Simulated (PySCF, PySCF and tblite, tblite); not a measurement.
**propiophenone (C₉H₁₀O): conformers and averaged spectra**

Which conformers does propiophenone (C₉H₁₀O) (`CCC(=O)c1ccccc1`) populate, and what do their averaged NMR parameters look like?

Programs: PySCF 2.14.0 with density-fitted response routines of our own, and tblite 0.8.0. All values are computed, except where a source is named. Atoms count from 0 throughout.

### Step 1. The starting structure

20 atoms, charge 0, multiplicity 1; geometry from: MMFF94s geometry.

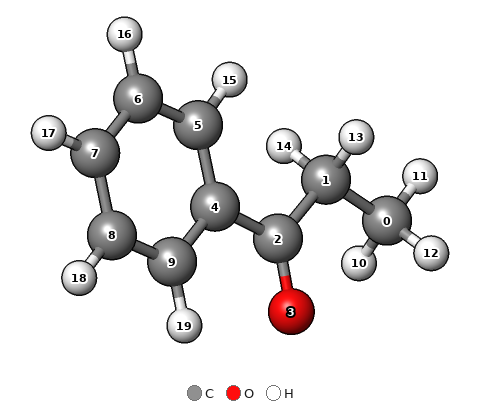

The starting geometry (carbon grey, oxygen red, hydrogen white), atoms numbered.

### Step 2. GFN2-xTB relaxation, conformer 1

What the job is given:

```
{"job": {"xc": "GFN2-xTB", "basis": "xTB", "kind": "relax"}, "charge": 0, "multiplicity": 1}
C     -3.423400    -0.093600    -0.098600
C     -2.008300     0.165700     0.348100
C     -0.972400    -0.301400    -0.665600
O     -1.311400    -0.803400    -1.745400
C      0.470300    -0.117600    -0.355500
C      0.915500     0.459800     0.829500
C      2.291100     0.611000     1.065800
C      3.223300     0.187100     0.123200
C      2.783700    -0.395000    -1.071100
C      1.407200    -0.541800    -1.308500
H     -3.609600    -1.159200    -0.274900
H     -4.143800     0.247700     0.665300
H     -3.652800     0.444100    -1.019400
H     -1.869400     1.234200     0.527000
H     -1.835300    -0.372700     1.295500
H      0.226700     0.804800     1.608000
H      2.637000     1.059000     2.001800
H      4.280700     0.292700     0.306300
H      3.498500    -0.721500    -1.809600
H      1.087200    -0.989300    -2.241600
```

Started as:

```
$ OMP_NUM_THREADS=1 python ens_run.py task.json out
```

This one command runs the whole study; its stages follow in the order run.

Log:

```text
step      E/eV     max force
  0    -772.98632    1.846
  1    -773.02766    2.102
  2    -773.06050    0.299
  3    -773.06684    0.208
  4    -773.07267    0.136
  5    -773.07446    0.107
  6    -773.07573    0.095
  7    -773.07741    0.091
  8    -773.07893    0.105
  9    -773.08022    0.087
 10    -773.08106    0.084
 11    -773.08169    0.071
 12    -773.08221    0.046
 13    -773.08259    0.047
 14    -773.08282    0.028
 15    -773.08282    0.028
 16    -773.08290    0.023
 17    -773.08301    0.016
 18    -773.08303    0.018
 19    -773.08306    0.016
 20    -773.08310    0.020
 21    -773.08312    0.012
 22    -773.08314    0.015
 23    -773.08316    0.015
 24    -773.08318    0.010
 25    -773.08319    0.009
 26    -773.08320    0.008
 27    -773.08321    0.008
 28    -773.08322    0.005
 29    -773.08322    0.003
```

The energy fell by 0.097 eV, and the atoms moved 0.03 Å (root mean square).

GFN2-xTB relaxation, conformer 2:

What the job is given:

```
{"job": {"xc": "GFN2-xTB", "basis": "xTB", "kind": "relax"}, "charge": 0, "multiplicity": 1}
C     -2.877500     0.567700     0.150000
C     -2.128000    -0.734300     0.190400
C     -0.963100    -0.738700    -0.781500
O     -1.149700    -1.074100    -1.961400
C      0.387400    -0.300400    -0.337500
C      1.458500    -0.505600    -1.224400
C      2.756700    -0.113500    -0.867200
C      2.990300     0.488700     0.376700
C      1.926400     0.695900     1.249700
C      0.621700     0.310100     0.897300
H     -3.740400     0.539900     0.836100
H     -2.252800     1.412100     0.432600
H     -3.271900     0.765500    -0.847600
H     -1.769900    -0.963000     1.209600
H     -2.791000    -1.559200    -0.069800
H      1.295800    -0.970300    -2.179400
H      3.582900    -0.279200    -1.547600
H      3.988900     0.782300     0.651300
H      2.101100     1.177000     2.216300
H     -0.170700     0.509800     1.603500
```

Log:

```text
step      E/eV     max force
  0    -772.94831    1.964
  1    -772.99791    2.181
  2    -773.03146    0.349
  3    -773.03772    0.194
  4    -773.04372    0.116
  5    -773.04570    0.102
  6    -773.04684    0.082
  7    -773.04819    0.080
  8    -773.04910    0.076
  9    -773.04987    0.065
 10    -773.05046    0.057
 11    -773.05089    0.045
 12    -773.05120    0.035
 13    -773.05120    0.035
 14    -773.05135    0.033
 15    -773.05166    0.050
 16    -773.05176    0.049
 17    -773.05196    0.063
 18    -773.05219    0.041
 19    -773.05234    0.033
 20    -773.05254    0.034
 21    -773.05273    0.048
 22    -773.05294    0.041
 23    -773.05315    0.043
 24    -773.05336    0.040
 25    -773.05354    0.031
 26    -773.05364    0.025
 27    -773.05369    0.021
 28    -773.05375    0.023
 29    -773.05383    0.033
 30    -773.05392    0.030
 31    -773.05400    0.019
 32    -773.05406    0.016
 33    -773.05410    0.022
 34    -773.05416    0.027
 35    -773.05424    0.023
 36    -773.05432    0.021
 37    -773.05441    0.023
 38    -773.05453    0.029
 39    -773.05467    0.032
 40    -773.05481    0.026
 41    -773.05492    0.024
 42    -773.05502    0.025
 43    -773.05512    0.035
 44    -773.05526    0.033
 45    -773.05542    0.035
 46    -773.05557    0.032
 47    -773.05572    0.028
 48    -773.05586    0.029
 49    -773.05598    0.028
 50    -773.05608    0.023
 51    -773.05616    0.023
 52    -773.05622    0.018
 53    -773.05627    0.012
 54    -773.05629    0.011
 55    -773.05631    0.010
 56    -773.05635    0.017
 57    -773.05639    0.017
 58    -773.05644    0.016
 59    -773.05648    0.015
 60    -773.05652    0.017
 61    -773.05658    0.018
 62    -773.05665    0.020
 63    -773.05672    0.025
 64    -773.05679    0.025
 65    -773.05685    0.026
 66    -773.05692    0.023
 67    -773.05698    0.015
 68    -773.05702    0.016
 69    -773.05705    0.015
 70    -773.05709    0.017
 71    -773.05714    0.016
 72    -773.05719    0.014
 73    -773.05722    0.013
 74    -773.05725    0.013
 75    -773.05730    0.016
 76    -773.05735    0.016
 77    -773.05742    0.019
 78    -773.05747    0.019
 79    -773.05752    0.022
 80    -773.05760    0.028
 81    -773.05771    0.026
 82    -773.05788    0.034
 83    -773.05813    0.034
 84    -773.05840    0.036
 85    -773.05865    0.041
 86    -773.05888    0.038
 87    -773.05910    0.032
 88    -773.05931    0.042
 89    -773.05958    0.045
 90    -773.06001    0.060
 91    -773.06059    0.056
 92    -773.06102    0.062
 93    -773.06137    0.090
 94    -773.06177    0.062
 95    -773.06224    0.049
 96    -773.06309    0.042
 97    -773.06368    0.076
 98    -773.06440    0.065
 99    -773.06507    0.105
100    -773.06583    0.081
101    -773.06575    0.331
102    -773.06745    0.067
103    -773.06818    0.067
104    -773.06989    0.078
105    -773.07052    0.074
106    -773.07160    0.084
107    -773.07210    0.054
108    -773.07236    0.054
109    -773.07257    0.043
110    -773.07277    0.030
111    -773.07294    0.030
112    -773.07307    0.028
113    -773.07319    0.028
114    -773.07331    0.027
115    -773.07343    0.025
116    -773.07354    0.021
117    -773.07364    0.020
118    -773.07374    0.023
119    -773.07382    0.018
120    -773.07388    0.015
121    -773.07393    0.015
122    -773.07395    0.008
123    -773.07396    0.008
124    -773.07396    0.006
125    -773.07397    0.006
126    -773.07397    0.005
127    -773.07398    0.004
128    -773.07398    0.004
129    -773.07399    0.004
130    -773.07399    0.006
131    -773.07400    0.007
132    -773.07400    0.008
133    -773.07401    0.006
134    -773.07402    0.006
135    -773.07403    0.006
136    -773.07404    0.007
137    -773.07404    0.006
138    -773.07405    0.007
139    -773.07406    0.006
140    -773.07407    0.008
141    -773.07408    0.008
142    -773.07409    0.006
143    -773.07409    0.006
144    -773.07410    0.005
145    -773.07411    0.004
```

The energy fell by 0.126 eV, and the atoms moved 0.46 Å (root mean square).

### Step 3. DFT optimisation, start 1: PBE0-D3(BJ)/def2-SVP

What the job is given:

```
{"job": {"kind": "geom", "xc": "PBE0", "basis": "def2-SVP", "d3": "d3bj", "grid": 1, "maxiter": 40}, "charge": 0, "multiplicity": 1}
C     -3.415065    -0.093189    -0.102691
C     -1.984113     0.161020     0.352491
C     -0.975130    -0.301185    -0.680473
O     -1.237950    -0.330497    -1.861899
C      0.362496    -0.720208    -0.178607
C      0.582079    -1.244259     1.094495
C      1.857045    -1.609344     1.486115
C      2.927609    -1.458578     0.619276
C      2.721051    -0.939472    -0.648604
C      1.449128    -0.574016    -1.042401
H     -3.568461    -1.154179    -0.282782
H     -4.120587     0.242464     0.653467
H     -3.613560     0.436546    -1.030906
H     -1.829026     1.228109     0.530590
H     -1.786758    -0.368692     1.287803
H     -0.235229    -1.371365     1.787190
H      2.017465    -2.014546     2.474600
H      3.920373    -1.745917     0.932804
H      3.552293    -0.820648    -1.327680
H      1.266859    -0.167538    -2.026193
```

Log:

```text
step      E/eV     max force
  0    -11521.81514   0.9509
  1    -11521.89056   0.4390
  2    -11521.90905   0.2346
  3    -11521.91730   0.3591
  4    -11521.91907   0.7093
  5    -11521.93196   0.2585
  6    -11521.92312   0.6744
  7    -11521.93806   0.2762
  8    -11521.94207   0.1331
  9    -11521.94689   0.2272
 10    -11521.95200   0.2716
 11    -11521.96063   0.1585
 12    -11521.96667   0.2506
 13    -11521.97070   0.3193
 14    -11521.97258   0.3348
 15    -11521.96502   0.5259
 16    -11521.97428   0.2392
 17    -11521.97584   0.1360
 18    -11521.97651   0.1436
 19    -11521.97722   0.1575
 20    -11521.97782   0.0448
 21    -11521.97839   0.0396
 22    -11521.97779   0.1630
 23    -11521.97905   0.1094
 24    -11521.97929   0.0342
 25    -11521.97940   0.0271
 26    -11521.97944   0.0150
```

Run time: 7.3 min. Hardware: 1 thread of Arm Neoverse V2, shared host; peak memory 0.82 GiB.

The energy fell by 0.164 eV, and the atoms moved 0.51 Å (root mean square).

### Step 4. DFT optimisation, start 2: PBE0-D3(BJ)/def2-SVP

What the job is given:

```
{"job": {"kind": "geom", "xc": "PBE0", "basis": "def2-SVP", "d3": "d3bj", "grid": 1, "maxiter": 40}, "charge": 0, "multiplicity": 1}
C     -2.496628     0.747899     0.017074
C     -2.184601    -0.739252     0.184331
C     -0.958805    -1.131209    -0.614508
O     -1.030328    -1.902473    -1.545391
C      0.330981    -0.494566    -0.240018
C      1.316899    -0.408149    -1.223425
C      2.536421     0.179469    -0.949889
C      2.793562     0.678615     0.316856
C      1.828698     0.581063     1.306442
C      0.603172     0.001665     1.033413
H     -3.391704     1.005533     0.578477
H     -1.673343     1.363358     0.371975
H     -2.670101     0.979279    -1.031388
H     -2.025679    -0.972032     1.238586
H     -3.024029    -1.335884    -0.176981
H      1.099570    -0.807029    -2.203214
H      3.288923     0.246878    -1.721587
H      3.746146     1.138264     0.535498
H      2.033395     0.959267     2.297386
H     -0.127698    -0.080016     1.823328
```

Log:

```text
step      E/eV     max force
  0    -11521.82782   0.5564
  1    -11521.88797   0.3955
  2    -11521.89788   0.2492
  3    -11521.89996   0.6324
  4    -11521.89845   0.6720
  5    -11521.90493   0.1002
  6    -11521.90708   0.0533
  7    -11521.90748   0.0771
  8    -11521.90772   0.0664
  9    -11521.90777   0.0168
```

Wall time 2.8 min (1 thread of Arm Neoverse V2, shared host); peak memory 0.82 GiB.

Relaxing gained 0.080 eV and moved the atoms by 0.25 Å on average (rms).

### Step 5. Shieldings, conformer 1: PBE0/pcSseg-1 in chloroform

What the job is given:

```
{"job": {"xc": "PBE0", "basis": "pcSseg-1", "solvent": "chloroform", "kind": "nmr", "pop": true}, "charge": 0, "multiplicity": 1}
C     -3.440261     0.110421    -0.207634
C     -2.109536    -0.277726     0.403848
C     -0.993275    -0.359852    -0.615365
O     -1.204295    -0.146427    -1.789730
C      0.384387    -0.713433    -0.144165
C      0.692012    -0.968266     1.198286
C      1.994838    -1.289886     1.572283
C      3.000332    -1.359196     0.609435
C      2.701860    -1.107640    -0.731121
C      1.402100    -0.786810    -1.104003
H     -3.748534    -0.618859    -0.970540
H     -4.224948     0.165703     0.560673
H     -3.372965     1.086938    -0.708168
H     -1.806398     0.435933     1.189667
H     -2.174903    -1.255426     0.913496
H     -0.084893    -0.917025     1.963420
H      2.226966    -1.486492     2.621550
H      4.022006    -1.610715     0.904731
H      3.489362    -1.162368    -1.486263
H      1.136664    -0.584368    -2.143805
```

Log:

```text
coarse grid: 17064 points
cycle   1  E = -423.4634658359  dE =  1.555e+00  |g| = 7.954e-01  |ddm| = 4.339e+00
cycle   2  E = -423.1639480986  dE =  2.995e-01  |g| = 1.490e+00  |ddm| = 2.664e+00
cycle   3  E = -423.5877087867  dE = -4.238e-01  |g| = 1.651e-01  |ddm| = 2.013e+00
cycle   4  E = -423.5939339666  dE = -6.225e-03  |g| = 5.033e-02  |ddm| = 2.082e-01
cycle   5  E = -423.5945025204  dE = -5.686e-04  |g| = 1.288e-02  |ddm| = 5.966e-02
cycle   6  E = -423.5945381453  dE = -3.562e-05  |g| = 4.866e-03  |ddm| = 1.351e-02
cycle   7  E = -423.5945440252  dE = -5.880e-06  |g| = 1.376e-03  |ddm| = 5.127e-03
final grid: 165800 points
cycle   8  E = -423.6656263038  dE = -4.638e-05  |g| = 1.295e-02  |ddm| = 6.690e-02
cycle   9  E = -423.6655680346  dE =  5.827e-05  |g| = 2.188e-02  |ddm| = 3.375e-02
cycle  10  E = -423.6656616146  dE = -9.358e-05  |g| = 2.935e-03  |ddm| = 2.271e-02
cycle  11  E = -423.6656633576  dE = -1.743e-06  |g| = 3.335e-04  |ddm| = 2.683e-03
cycle  12  E = -423.6656633753  dE = -1.773e-08  |g| = 2.080e-04  |ddm| = 5.564e-04
cycle  13  E = -423.6656633868  dE = -1.153e-08  |g| = 4.525e-05  |ddm| = 2.469e-04
cycle  14  E = -423.6656633873  dE = -4.936e-10  |g| = 1.223e-05  |ddm| = 4.757e-05
converged SCF energy = -423.6656633873

GIAO shielding tensors (ppm)
atom      isotropic    diamagn.    paramagn.     s11        s22        s33       span
  0 C      175.756     242.233     -66.477    172.515    172.983    181.769      9.254
  1 C      150.633     254.829    -104.196    130.591    148.826    172.482     41.891
  2 C      -20.503     249.760    -270.263   -109.285    -49.371     97.148    206.433
  3 O     -260.576     403.713    -664.289   -826.200   -354.460    398.932   1225.132
  4 C       45.151     262.989    -217.839    -47.060     21.007    161.505    208.565
  5 C       49.696     251.937    -202.241    -51.911     24.673    176.325    228.236
  6 C       50.282     253.729    -203.447    -60.717     35.217    176.345    237.062
  7 C       44.236     254.413    -210.177    -69.101     25.724    176.084    245.185
  8 C       50.067     254.566    -204.499    -59.658     33.452    176.407    236.065
  9 C       50.609     248.933    -198.324    -56.556     23.099    185.284    241.839
 10 H       29.931      27.328       2.602     25.833     27.731     36.228     10.395
 11 H       30.159      25.523       4.636     25.156     28.169     37.151     11.996
 12 H       29.972      28.394       1.578     25.906     27.762     36.248     10.342
 13 H       28.152      33.346      -5.193     22.732     29.234     32.490      9.758
 14 H       28.211      31.570      -3.359     22.921     29.317     32.396      9.474
 15 H       23.046      33.933     -10.887     18.676     22.040     28.420      9.744
 16 H       23.503      29.598      -6.095     19.959     23.899     26.651      6.692
 17 H       23.408      28.186      -4.778     20.189     23.693     26.340      6.151
 18 H       23.461      29.153      -5.692     19.799     24.114     26.471      6.672
 19 H       22.717      33.263     -10.546     17.936     22.958     27.257      9.320
```

Wall time 45 s (1 thread of Arm Neoverse V2, shared host); peak memory 1.2 GiB.

In short: HOMO -7.48 eV, LUMO -1.64 eV; dipole 3.77 D.

Orbitals, density, ELF and potential are computed afterwards from the orbital file.

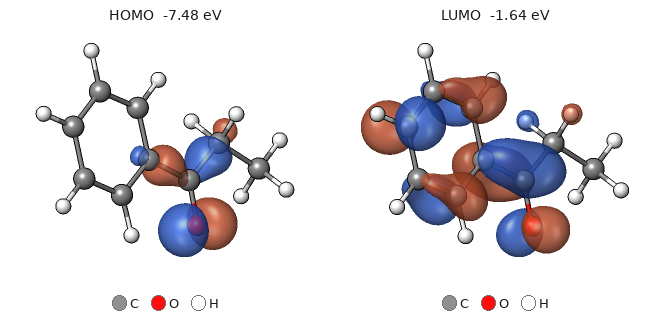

PBE0/pcSseg-1 orbitals near the gap, drawn at the value that encloses 70 % of each; the two colours are the two signs.

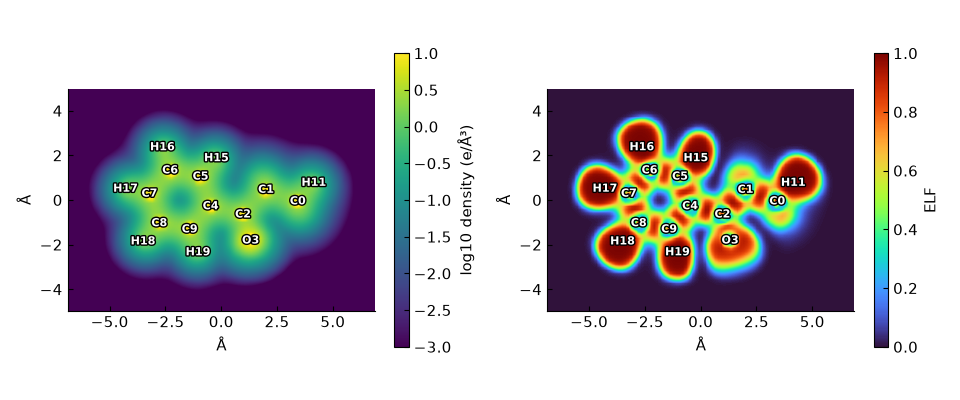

Density (left) and ELF (right) in a plane through or near 16 of the atoms.

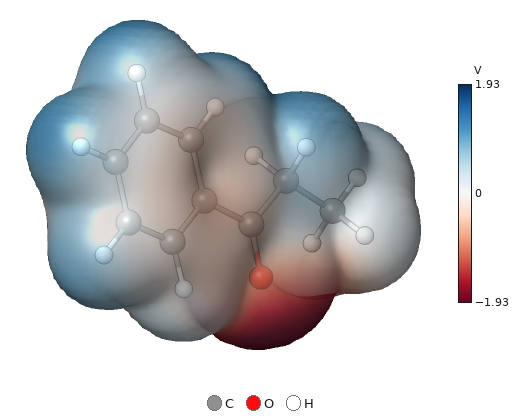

The potential that a unit positive charge feels on the 0.002 e/bohr³ surface, from -1.93 V near O3 to 1.22 V near H15.

### Step 6. Single-point energy, conformer 1: PBE0/def2-SVPD in chloroform

The job, as its differences from that of step 5:

```diff
@@ -1,2 +1,2 @@
-{"job": {"xc": "PBE0", "basis": "pcSseg-1", "solvent": "chloroform", "kind": "nmr", "pop": true}, "charge": 0, "multiplicity": 1}
+{"job": {"xc": "PBE0", "basis": "def2-SVPD", "solvent": "chloroform", "kind": "sp"}, "charge": 0, "multiplicity": 1}
 C     -3.440261     0.110421    -0.207634
```

Log:

```text
coarse grid: 17064 points
cycle   1  E = -423.2352732535  dE =  1.460e+00  |g| = 7.666e-01  |ddm| = 2.177e+01
cycle   2  E = -422.9303482065  dE =  3.049e-01  |g| = 1.469e+00  |ddm| = 6.256e+00
cycle   3  E = -423.3561526800  dE = -4.258e-01  |g| = 1.559e-01  |ddm| = 3.576e+00
cycle   4  E = -423.3617985691  dE = -5.646e-03  |g| = 5.044e-02  |ddm| = 9.561e-01
cycle   5  E = -423.3623977808  dE = -5.992e-04  |g| = 1.124e-02  |ddm| = 3.131e-01
cycle   6  E = -423.3624251263  dE = -2.735e-05  |g| = 4.483e-03  |ddm| = 5.193e-02
cycle   7  E = -423.3624302245  dE = -5.098e-06  |g| = 1.221e-03  |ddm| = 1.677e-02
final grid: 165800 points
cycle   8  E = -423.4323406125  dE = -5.679e-05  |g| = 1.201e-02  |ddm| = 6.267e-01
cycle   9  E = -423.4322888729  dE =  5.174e-05  |g| = 2.017e-02  |ddm| = 1.607e-01
cycle  10  E = -423.4323725461  dE = -8.367e-05  |g| = 2.762e-03  |ddm| = 5.731e-02
cycle  11  E = -423.4323741568  dE = -1.611e-06  |g| = 3.368e-04  |ddm| = 9.454e-03
cycle  12  E = -423.4323741749  dE = -1.808e-08  |g| = 2.071e-04  |ddm| = 2.732e-03
cycle  13  E = -423.4323741866  dE = -1.178e-08  |g| = 4.803e-05  |ddm| = 1.085e-03
cycle  14  E = -423.4323741872  dE = -5.901e-10  |g| = 1.256e-05  |ddm| = 2.523e-04
converged SCF energy = -423.4323741872
```

It took 28 s on 1 thread of Arm Neoverse V2, shared host; peak memory 1.1 GiB.

Key values: HOMO -7.49 eV, LUMO -1.70 eV; dipole 3.92 D.

### Step 7. Shieldings, conformer 2: PBE0/pcSseg-1 in chloroform

What the job is given:

```
{"job": {"xc": "PBE0", "basis": "pcSseg-1", "solvent": "chloroform", "kind": "nmr", "pop": false}, "charge": 0, "multiplicity": 1}
C     -2.716902     0.671082     0.100603
C     -2.156773    -0.747148     0.194891
C     -0.963947    -0.940552    -0.717568
O     -1.091373    -1.493473    -1.788776
C      0.368956    -0.395636    -0.302275
C      1.415459    -0.459986    -1.231819
C      2.677144     0.024462    -0.909443
C      2.910600     0.577406     0.351141
C      1.877742     0.644028     1.284686
C      0.611898     0.161377     0.959703
H     -3.612404     0.778701     0.729621
H     -1.983690     1.425399     0.423883
H     -3.002392     0.905492    -0.935423
H     -1.889449    -0.985354     1.236405
H     -2.913050    -1.475251    -0.130846
H      1.202300    -0.901850    -2.207374
H      3.486114    -0.027910    -1.641456
H      3.902696     0.957579     0.606949
H      2.059119     1.073569     2.272428
H     -0.187197     0.218746     1.701637
```

Log:

```text
coarse grid: 17064 points
cycle   1  E = -423.4650721630  dE =  1.543e+00  |g| = 7.890e-01  |ddm| = 4.295e+00
cycle   2  E = -423.1765433162  dE =  2.885e-01  |g| = 1.471e+00  |ddm| = 2.772e+00
cycle   3  E = -423.5860195166  dE = -4.095e-01  |g| = 1.676e-01  |ddm| = 2.103e+00
cycle   4  E = -423.5924473067  dE = -6.428e-03  |g| = 5.191e-02  |ddm| = 2.097e-01
cycle   5  E = -423.5930490279  dE = -6.017e-04  |g| = 1.420e-02  |ddm| = 6.167e-02
cycle   6  E = -423.5930937653  dE = -4.474e-05  |g| = 4.924e-03  |ddm| = 1.488e-02
cycle   7  E = -423.5930997077  dE = -5.942e-06  |g| = 1.518e-03  |ddm| = 5.199e-03
final grid: 165800 points
cycle   8  E = -423.6631519560  dE = -3.108e-05  |g| = 1.345e-02  |ddm| = 5.683e-02
cycle   9  E = -423.6630806091  dE =  7.135e-05  |g| = 2.364e-02  |ddm| = 3.661e-02
cycle  10  E = -423.6631895826  dE = -1.090e-04  |g| = 2.774e-03  |ddm| = 2.532e-02
cycle  11  E = -423.6631911703  dE = -1.588e-06  |g| = 3.455e-04  |ddm| = 2.532e-03
cycle  12  E = -423.6631911934  dE = -2.305e-08  |g| = 1.843e-04  |ddm| = 5.186e-04
cycle  13  E = -423.6631912024  dE = -9.012e-09  |g| = 4.193e-05  |ddm| = 2.203e-04
cycle  14  E = -423.6631912028  dE = -4.252e-10  |g| = 1.179e-05  |ddm| = 4.644e-05
converged SCF energy = -423.6631912028

GIAO shielding tensors (ppm)
atom      isotropic    diamagn.    paramagn.     s11        s22        s33       span
  0 C      170.097     246.894     -76.797    161.054    164.926    184.312     23.258
  1 C      148.564     253.135    -104.571    128.639    143.171    173.881     45.242
  2 C      -22.912     246.373    -269.285   -110.466    -54.469     96.198    206.664
  3 O     -271.787     402.466    -674.252   -813.447   -354.605    352.692   1166.139
  4 C       46.734     263.190    -216.456    -47.239     24.150    163.292    210.531
  5 C       49.741     248.471    -198.730    -58.527     22.268    185.482    244.009
  6 C       49.723     254.359    -204.636    -60.206     32.925    176.450    236.656
  7 C       44.065     254.198    -210.133    -69.187     25.168    176.214    245.401
  8 C       50.245     253.352    -203.107    -60.686     35.219    176.203    236.889
  9 C       48.184     253.069    -204.884    -51.696     22.526    173.723    225.419
 10 H       29.826      27.109       2.717     26.105     26.338     37.035     10.930
 11 H       29.900      30.810      -0.910     24.920     30.618     34.162      9.242
 12 H       30.080      28.752       1.328     25.826     28.271     36.142     10.315
 13 H       27.865      31.905      -4.041     24.431     28.241     30.922      6.492
 14 H       28.939      29.607      -0.667     25.297     27.599     33.923      8.626
 15 H       22.777      32.826     -10.048     18.166     22.996     27.169      9.003
 16 H       23.444      28.925      -5.481     19.818     24.105     26.409      6.591
 17 H       23.392      28.508      -5.117     20.191     23.674     26.310      6.120
 18 H       23.492      30.048      -6.555     19.962     23.829     26.685      6.723
 19 H       23.079      33.824     -10.744     19.096     21.775     28.367      9.272
```

Run time: 35 s. Hardware: 1 thread of Arm Neoverse V2, shared host; peak memory 1.2 GiB.

This run: HOMO -7.41 eV, LUMO -1.70 eV; dipole 3.88 D.

(Part 1 of 3 ends here.)
